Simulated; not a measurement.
**YbS: density, localisation and related maps**

```
Yb S
1.0
     5.46818    0.00000    0.00000
     0.00000    5.46818    0.00000
     0.00000    0.00000    5.46818
Yb S
4 4
Direct
  0.00000 0.00000 0.00000
  0.50000 0.50000 0.00000
  0.50000 0.00000 0.50000
  0.00000 0.50000 0.50000
  0.50000 0.00000 0.00000
  0.00000 0.50000 0.00000
  0.00000 0.00000 0.50000
  0.50000 0.50000 0.50000
```

Space group Fm-3m; a generated structure, not necessarily the stable one; changed on purpose from its base cell (volume × 0.94); computed pressure about 4 GPa in this cell; computed without spin polarisation; no Hubbard U on the f states and no spin–orbit coupling.

Method: DFT PBE, scalar-relativistic, plane waves, PAW.

In a PAW calculation such maps are meaningful between the atoms, not at the nuclei.

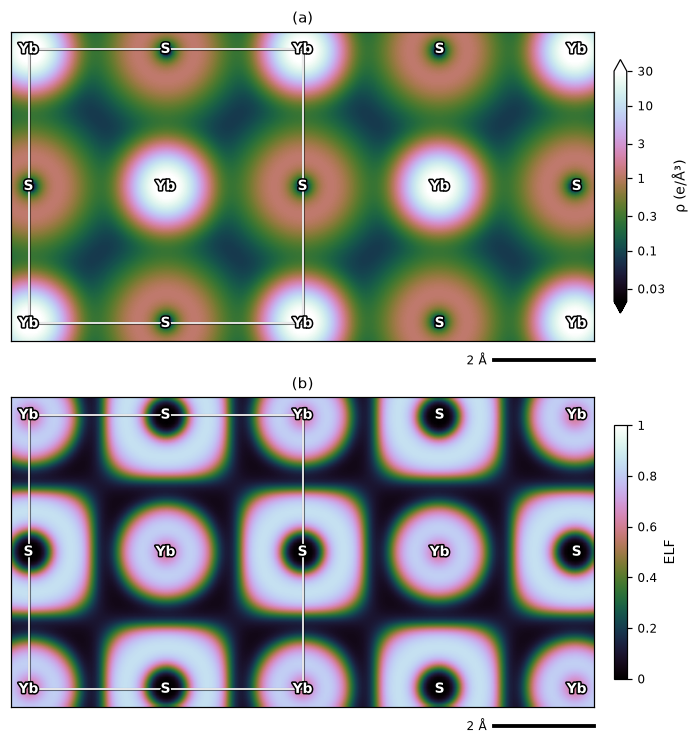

Figure 1. (a) valence pseudo-density; (b) electron localisation function on the (100) plane of the conventional cell.

Question: What do the fields say about this system?

Answer:
- The section cuts through Yb and S sites.
- Yb–S (2.73 Å): ρ at the midpoint is about 0.28 e/Å³; the ELF peaks at about 0.85 in the valence shell of S, 0.8 Å from its nucleus, and is about 0.20 at the midpoint: no localised pair shows between them.
- Between the atoms the lowest density in this plane is 0.08 e/Å³.
- The features right at Yb lie inside the PAW spheres, where the map follows smoothed inner orbitals and isn't to be read closely.

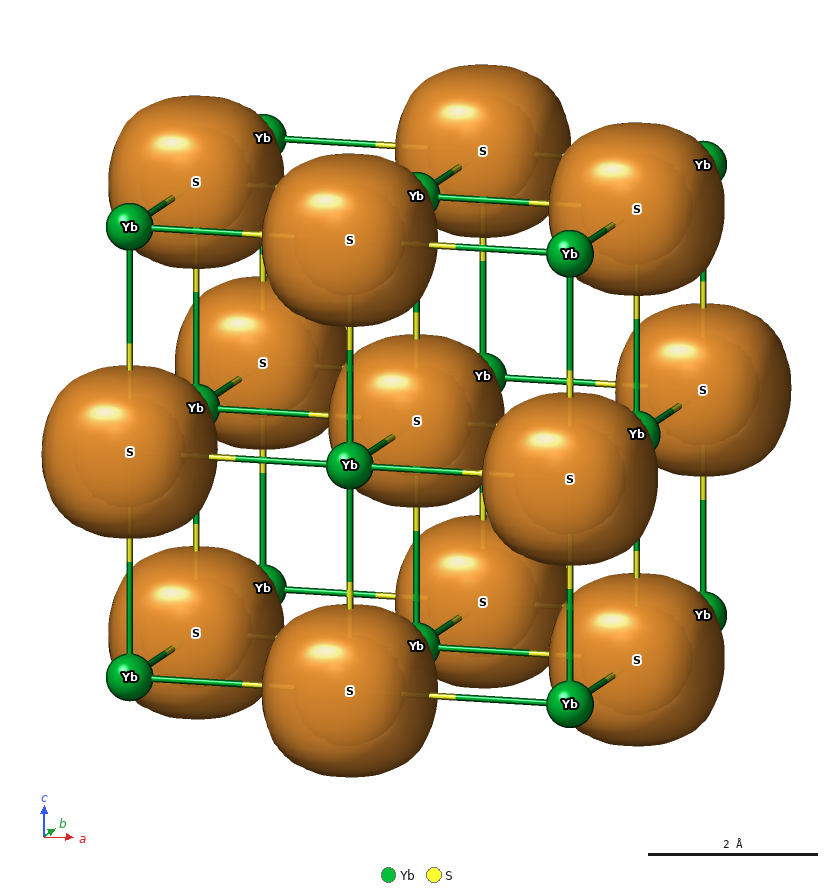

Figure 2. Isosurface of the electron localisation function at 0.8 (orange), seen slightly off an axis. Core shells and regions of very low density are left out. Sticks mark near contacts.

Question: What do the ELF domains correspond to?

Answer: The ELF exceeds this value in four regions wrapped around S (the valence shell of each), counted in one cell of 8 atoms. Any copies at cell faces, edges or corners count once.

Question: Does the calculation make it a metal, or give it a gap?

Answer: It is metallic or semimetallic at this level of theory: no gap opens; semilocal functionals without U, or without the true magnetic order, often close the gap of such compounds.

Timing: the PBE single point behind this (2 atoms in its input) took 8.6 s on one thread of Arm Neoverse V1, with a peak memory of 0.36 GiB. The command was `dft run input.yaml --threads 1 --pin off --max-ram 2560MiB --backend cpu --events-out ev --progress --plain --runs-dir out`. The host was shared with other jobs. The program was a development build.
